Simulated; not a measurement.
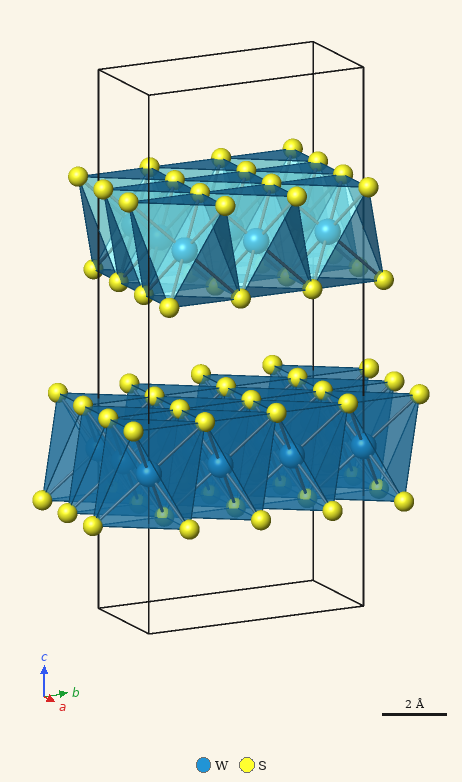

**Figure 1.** The input geometry (polyhedral view of the 2 × 3 repeat of the cell, with the vacuum cut short, seen slightly off an axis; polyhedra are completed across the faces of the cell). An atom can appear more than once, as a periodic image.

**WS₂: single-point calculation**

WS₂ (slab, 6 atoms in the cell), computed with DFT PBE+D3(BJ), scalar-relativistic, plane waves, PAW, PAW set soft_1, no spin polarisation.

Figures and captions count atoms from 1; the log counts them from 0 in places.

### Input file
```yaml
crystal:
  lattice:
    - [3.1686761383, 0.0, 0.0]
    - [-1.5843380691, 2.7441540321, 0.0]
    - [0.0, 0.0, 23.8714679901]
  atoms:
    - { symbol: W, position: [0.0, 0.0, 0.2552363768] }
    - { symbol: S, position: [0.3333333333, 0.6666666667, 0.3219631905] }
    - { symbol: S, position: [0.6666666667, 0.3333333333, 0.188509563] }
    - { symbol: W, position: [1.0, 1.5, 0.5474569473] }
    - { symbol: S, position: [0.6666666667, 0.8333333333, 0.614183761] }
    - { symbol: S, position: [0.3333333333, 1.1666666667, 0.4807301336] }
basis:
  ecutwfc: 420
kpoints:
  mp_grid: { grid: [12, 12, 1] }
hamiltonian:
  xc: pbe
  pseudopotentials: { kind: paw, paw: { folder: soft_1 } }
  dispersion: d3bj
scf:
  occupations: { method: gaussian, width: 0.1 }
output:
  forces: true
  eigenvalues: true
efield:
  axis: 3
  dipole_correction: true
  ramp_width: 0.04
```

Run on 1 thread of Intel Xeon (Sapphire Rapids), 16 GiB of memory available, shared host.

Command:
```bash
dft run input.yaml --threads 1 --pin off --max-ram 3072MiB --backend cpu --events-out ev --progress --plain --runs-dir out
```

### Log
```
Engine: dft, x86_64-unknown-linux-gnu
Pseudopotentials: kind: paw
Pseudopotential: W, paw, valence charge 14, recommended cutoff 420 eV (normal), [file]
Pseudopotential: S, paw, valence charge 6, recommended cutoff 420 eV (normal), [file]
Functional definition: PBE
  parameter kappa = 0.804
  parameter beta = 0.06672455060314922
  exchange = pbe_x(kappa = kappa, mu = beta*pi^2/3)
  correlation = pbe_c(beta = beta)
Crystal: 6 atoms, lattice volume = 207.570 Å³
Basis set: ecut = 420 eV, 4027 PW (Γ), exchange–correlation on 48×48×320 points (8 copies of the dense FFT grid, shifted against one another)
Bands: 32, of which v1, the nominal top of the filled ones, is band 26 counted from 1 (25 counted from 0)
Symmetry: 2 space group operations
k-points: 43 of 144 (time reversal used)
Non-local potential: W, projectors of the file, l = 0: 3, l = 1: 2, l = 2: 2, l = 3: 1
Non-local potential: S, projectors of the file, l = 0: 2, l = 1: 2, l = 2: 1
PAW form: soft (Blöchl's): semilocal exchange-correlation on the pseudo side does not see the compensation charge
PAW one-centre angular grid: W, 590 points (default); XC on 64 Gauss nodes
PAW one-centre angular grid: S, 110 points (default); XC on 64 Gauss nodes
Initial density: superposition of atomic densities (neutral atoms: chi_scale 0, normalization atom)
Initial wavefunctions: pseudopotential atomic-orbital guess
Functional: x = pbe(κ = 0.804, μ = 0.2195149727645171), c = pbe(β = 0.06672455060314922)
SCF iter   1: F=—  HF=-24386.155253 eV  |F-HF|=—  |Δ(HF+E_count)|=         —  Δρ=3.40e-2  dr2=2.90e0  ethr=3.10e-3  p=0.000 e·Å  D=4.81e-7 V/Å  ΔV_dip=-0.00 eV  dr2_dipole=2.20e-11  V_vac-E_F(+/−)=5.86/5.86 eV  ⟨swp⟩=8.9  Hψ=8097  notcnv=0
efield: sawtooth ramp at fractional position 0.8813 (placed from the atoms, in the widest stretch of the axis that holds none; the zero of the levels goes with the place), width 0.0400; the density the first Hamiltonian is built on has a dipole p = 0.000 e·Å; the dipole correction subtracts the counter field D = 4.81e-7 V/Å, which shifts the + side's vacuum level by -0.00 eV against the − side's; the planar-averaged density in the ramp window peaks in size at 6.6e-7 e/Å³
preconditioner: auto → LDOS  [metal: Δε(μ)=0.047 eV  Ē_g=8.333 eV  σ=0.100 eV  W_gap=0.26  n_scr=16 (ndim 8)  ℏωp=15.5 eV  f_vac=0.436  D(μ)=4.42/eV (n_scr^D=14)  β→1.0]
SCF iter   2: F=—  HF=-24385.533075 eV  |F-HF|=—  |Δ(HF+E_count)|=   6.22e-1  Δρ=1.59e-2  dr2=1.07e0  ethr=3.10e-3  p=-0.001 e·Å  D=-1.16e-3 V/Å  ΔV_dip=0.03 eV  dr2_dipole=4.41e-7  V_vac-E_F(+/−)=4.50/4.48 eV  ⟨swp⟩=3.8  Hψ=4073  notcnv=0  defer=49
SCF iter   3: F=—  HF=-24385.328706 eV  |F-HF|=—  |Δ(HF+E_count)|=   2.04e-1  Δρ=5.01e-3  dr2=6.09e-2  ethr=2.06e-3  p=0.000 e·Å  D=1.47e-4 V/Å  ΔV_dip=-0.00 eV  dr2_dipole=1.20e-5  V_vac-E_F(+/−)=4.99/4.99 eV  ⟨swp⟩=2.8  Hψ=2543  notcnv=0  defer=49
SCF iter   4: F=—  HF=-24385.311231 eV  |F-HF|=—  |Δ(HF+E_count)|=   1.75e-2  Δρ=1.11e-3  dr2=3.70e-3  ethr=1.17e-4  p=-0.000 e·Å  D=-8.72e-5 V/Å  ΔV_dip=0.00 eV  dr2_dipole=3.13e-6  V_vac-E_F(+/−)=4.88/4.88 eV  ⟨swp⟩=2.9  Hψ=2694  notcnv=0  defer=49
SCF iter   5: F=—  HF=-24385.310816 eV  |F-HF|=—  |Δ(HF+E_count)|=   4.14e-4  Δρ=1.57e-4  dr2=3.49e-5  ethr=7.12e-6  p=0.000 e·Å  D=7.73e-5 V/Å  ΔV_dip=-0.00 eV  dr2_dipole=4.09e-7  V_vac-E_F(+/−)=4.87/4.88 eV  ⟨swp⟩=2.1  Hψ=2352  notcnv=0  defer=49
SCF iter   6: F=—  HF=-24385.310747 eV  |F-HF|=—  |Δ(HF+E_count)|=   6.95e-5  Δρ=3.43e-5  dr2=1.81e-6  ethr=6.70e-8  p=-0.000 e·Å  D=-1.29e-5 V/Å  ΔV_dip=0.00 eV  dr2_dipole=9.72e-8  V_vac-E_F(+/−)=4.87/4.87 eV  ⟨swp⟩=3.4  Hψ=3193  notcnv=0  defer=49
SCF iter   7: F=—  HF=-24385.310747 eV  |F-HF|=—  |Δ(HF+E_count)|=   5.76e-7  Δρ=9.31e-6  dr2=2.15e-7  ethr=3.48e-9  p=0.000 e·Å  D=5.88e-6 V/Å  ΔV_dip=-0.00 eV  dr2_dipole=8.83e-9  V_vac-E_F(+/−)=4.88/4.88 eV  ⟨swp⟩=2.0  Hψ=2442  notcnv=0  defer=49
SCF iter   8: F=-24385.310748 eV  HF=-24385.310748 eV  |F-HF|=1.06e-8  |Δ(HF+E_count)|=   1.09e-7  Δρ=2.86e-6  dr2=2.20e-8  ethr=1.92e-10  p=-0.000 e·Å  D=-2.62e-7 V/Å  ΔV_dip=0.00 eV  dr2_dipole=1.41e-9  V_vac-E_F(+/−)=4.88/4.88 eV  ⟨swp⟩=13.0  Hψ=7921  notcnv=0
SCF 1 converged in 8 iterations: F = -24385.310748 eV  dr2 = 2.20e-8
  greatest PAW one-centre occupation: 0.999 electrons in one spin orbital (limit 2), on the W atom at site 0 (counted from 0), in its partial waves of l = 0
SCF converged after 8 iterations
Free energy (F): -24385.310748 eV
Harris-Foulkes:  -24385.310748 eV  (|F-HF|=1.06e-8)
Internal energy: -24385.291674 eV  (E = F + TS)
E sigma→0 (E₀):  -24385.301211 eV
Entropy (-TS):   -0.019074 eV (-3.179 meV/atom)
Fermi energy:    3.742063 eV
Dipole field:    D = 0.000049 V/Å  (p = 0.000056 e·Å, saw-weighted, corrected)
Work function:   Φ+ = 4.8751 eV   Φ− = 4.8763 eV
Levels:          The Fermi level and band energies are counted from a zero that moves with the ramp; work functions are not
--- Per-component energies (eV) ---
  E_band       = -797.682628
  E_kinetic    = 1267.100623
  E_local      = -28363.918147  (includes V_loc(G=0)·N_el)
  E_nonlocal   = 87.870206
  E_hartree    = 13683.454322
  E_xc         = -890.576617
  E_vxc        = -793.086637  (∫ρ·V_xc dr)
  E_paw        = -19589.408397  (= ΣΔE_a)
  E_vpaw       = -362.562672  (= ΣTr[D̂ρ^β])
  E_aug_tail   = 0.000310  (compensation charges beyond the density's cutoff)
  E_efield     = 0.000000  (sawtooth field / dipole correction)
  E_vefield    = 0.000000  (∫n·V_field dr)
  E_ewald      = 9422.230277
  E_disp       = -2.044250  (pairwise vdW)
  E_smearing   = -0.019074  (= −TS)
  E_closure    = 0.000000  (closes the sum)
  Σ components = -24385.310748   (vs F -24385.310748, Δ=0.00e0)
--- Forces (eV/Å), atoms counted from 1 ---
  atom   1  W     -0.00305162    -0.00176185     0.04067937
  atom   2  S      0.00126592     0.00073088     0.12222242
  atom   3  S      0.00178577     0.00103101    -0.02630200
  atom   4  W     -0.00305160    -0.00176184    -0.04068583
  atom   5  S      0.00178575     0.00103100     0.02629402
  atom   6  S      0.00126594     0.00073089    -0.12224045
  max |Σ_I F_I| component: 3.25e-5 eV/Å
--- Band table (eV; the first three rows and the last of 43) ---
  k-point 0: bands = ["-71.1691", "-71.1691", "-35.3320", "-35.3320", "-35.3041", "-35.3041", "-35.3035", "-35.3035", "-11.8281", "-11.8042", "-10.3528", "-10.3070", "-3.5668", "-3.3996", "-0.3437", "-0.3429", "-0.3421", "-0.3413", "0.1693", "0.6307", "2.5752", "2.9180", "2.9770", "2.9775", "2.9780", "2.9783", "3.3006", "3.3063", "3.3120", "3.3178", "7.1527", "7.1649"]
  k-point 1: bands = ["-71.1679", "-71.1679", "-35.3280", "-35.3280", "-35.3274", "-35.3274", "-35.3092", "-35.3091", "-11.7058", "-11.6818", "-10.3170", "-10.2729", "-3.4146", "-3.2476", "-0.8817", "-0.7894", "-0.2736", "-0.2736", "0.6012", "0.9493", "2.0015", "2.0153", "2.3979", "2.3979", "2.6488", "2.8799", "3.6948", "3.7925", "3.8772", "3.8772", "6.8169", "6.8262"]
  k-point 2: bands = ["-71.1647", "-71.1647", "-35.3921", "-35.3921", "-35.3242", "-35.3242", "-35.3160", "-35.3160", "-11.3564", "-11.3324", "-10.2152", "-10.1762", "-2.9897", "-2.8258", "-1.5298", "-1.4275", "-0.1358", "-0.1358", "0.4581", "0.4858", "1.0892", "1.3244", "1.8409", "1.8409", "2.5082", "2.6463", "3.9647", "4.1608", "4.4133", "4.4133", "6.3538", "6.4890"]
  k-point 42: bands = ["-71.1513", "-71.1513", "-35.6482", "-35.6482", "-35.3859", "-35.3859", "-35.2676", "-35.2676", "-9.9909", "-9.9727", "-9.1553", "-9.1293", "-3.9472", "-3.9250", "-1.9185", "-1.8618", "-1.5419", "-1.4270", "-0.5345", "-0.5275", "0.4105", "0.6240", "1.3947", "1.4962", "1.8531", "1.8748", "5.5230", "5.5231", "6.0921", "6.1821", "7.5192", "7.5850"]
```

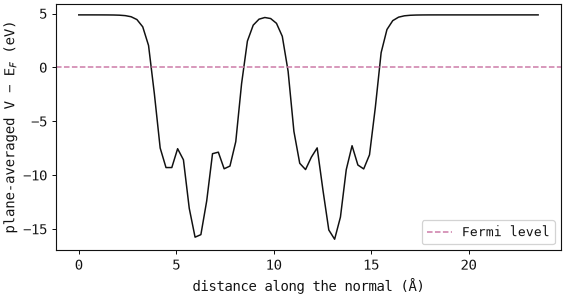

**Figure 2.** Plane average of the electrostatic potential energy of an electron across the cell, from the Fermi level. The vacuum level lies 4.88 eV above the Fermi level.

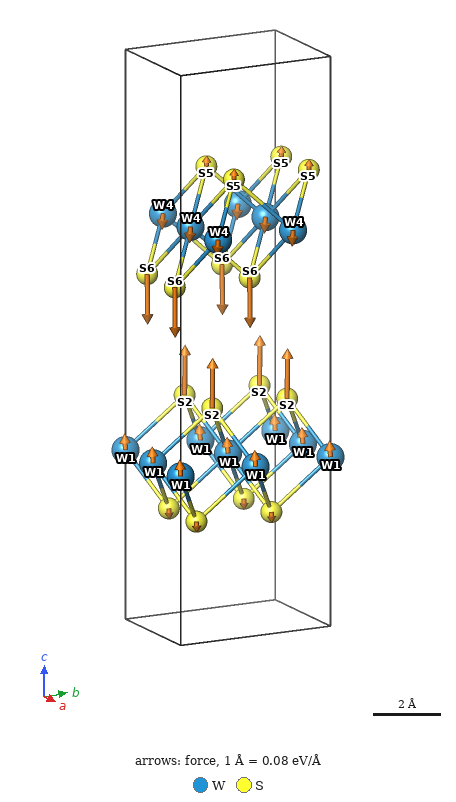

**Figure 3.** Forces on the atoms as orange arrows (ball-and-stick view of the 2 × 2 repeat of the cell, with the vacuum cut short, seen slightly off an axis; atoms are numbered from 1 in the order of the input). The largest act on S2, S6 (0.12 eV/Å); W1, W4 (0.04 eV/Å). The geometry is not a stationary point of this energy.

### Results in brief

- outcome: converged
- electrons treated: 52
- free energy: −24385.3107 eV
- work function, top face: 4.88 eV
- work function, bottom face: 4.88 eV
- Fermi energy: 3.742 eV
- gap on the k-point mesh: none (metallic)
- work function (upper face): 4.88 eV
- largest force (length of the vector): 0.122 eV/Å
- wall time: 16 s
- peak memory: 0.56 GiB

### Notes

Spin–orbit coupling is left out, which matters for W.
